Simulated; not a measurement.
System: BaO (model cell, started as zinc blende), space group F-43m.

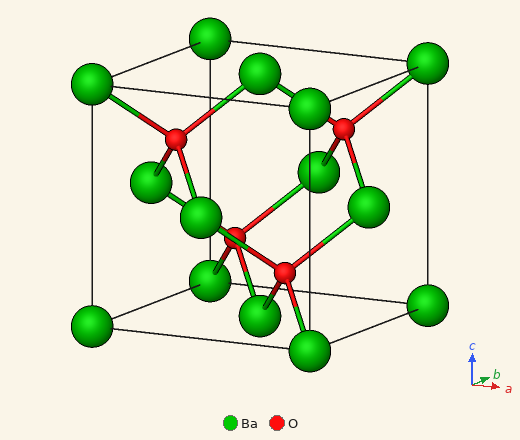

The structure (barium green, oxygen red). Bonds to atoms that aren't drawn are left out. Some periodic images of atoms are drawn too.

It takes space group F-43m (No. 216, cubic). The conventional cell has a = 5.861 Å, b = 5.861 Å, c = 5.861 Å, α = 90.00°, β = 90.00°, γ = 90.00°. Ba has 4 O at 2.54 Å nearest. O has 4 Ba at 2.54 Å nearest. Farther neighbours and most contacts between anions are not listed.

```cif
data_structure
_symmetry_space_group_name_H-M 'P 1'
_symmetry_Int_Tables_number 1
_cell_length_a 4.1447
_cell_length_b 4.1447
_cell_length_c 4.1447
_cell_angle_alpha 60.000
_cell_angle_beta 60.000
_cell_angle_gamma 60.000
_cell_volume 50.35
loop_
_atom_site_label
_atom_site_type_symbol
_atom_site_fract_x
_atom_site_fract_y
_atom_site_fract_z
_atom_site_occupancy
Ba1 Ba 0.00000 0.00000 0.00000 1
O2 O 0.25000 0.25000 0.25000 1
```

Computed with an electronic-structure code: DFT PBEsol, scalar-relativistic, plane waves, PAW. Run with cutoff 420 eV, 8×8×8 k-mesh, fixed occupations. Spin-orbit coupling is left out, which can matter for the heavy elements here. The starting cell was built on a prototype and not taken from a measurement, so the phase need not exist.

What does the calculation give for the Born charge (rows field, columns displacement)?

Neutrality makes the Born charges add up to zero. The most electronegative element, O, alone carries negative charge. Mean Born charge (rows field, columns displacement): Ba1 2.44, O2 -2.44 e.

Born charge (rows field, columns displacement) (e), principal values of the symmetric part by kind of site:

| atom | atoms with these values | low | middle | high | mean |
| --- | --- | --- | --- | --- | --- |
| Ba1 | 1 | 2.44 | 2.44 | 2.44 | 2.44 |
| O2 | 1 | -2.44 | -2.44 | -2.44 | -2.44 |

In full for Ba1:

```
2.44 0.00 0.00
0.00 2.44 0.00
0.00 0.00 2.44
```

The run (DFPT phonons and Raman tensors, PBEsol, BaO, 2 atoms, k-mesh 8×8×8, cutoff 420 eV) took 31 s on 4 threads of AMD EPYC 9R14 (Zen 4), shared host.

[Logs are printed without paths, hosts, clocks, repeated set-up lines and the standing remarks that a program may print on its own settings, such as how far it seeks lower states.]

[Hosts, paths, dates, database ids (printed as entryN), source tags and the programs' standing remarks are cut or masked in the printed files.]
